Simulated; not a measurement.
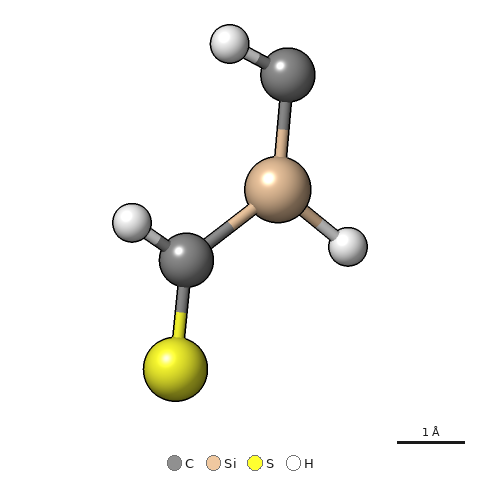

Simulated data, not a measurement (program: the program).

A ball-and-stick model of a molecule.

Charge −1, singlet.

**Give the formula.**

C₂H₃SSi⁻, 7 atoms: 2 carbon, 3 hydrogen, 1 sulfur and 1 silicon.

**Which point group does it belong to?**

Cs.

**Count the bonded pairs by element.**

2 C–Si, 2 C–H, 1 C–S, 1 Si–H. Sticks follow a distance rule.

**How many atoms are distinct by symmetry?**

7: 1 C, 1 Si, 1 C, 1 S, 1 H, 1 H, 1 H.

Cost: the PBE0-D4/def2-TZVPD run behind this (7 atoms in its input) needed 43 s on 2 threads of Arm Neoverse V1. The host was shared with other jobs. The program was a development build.
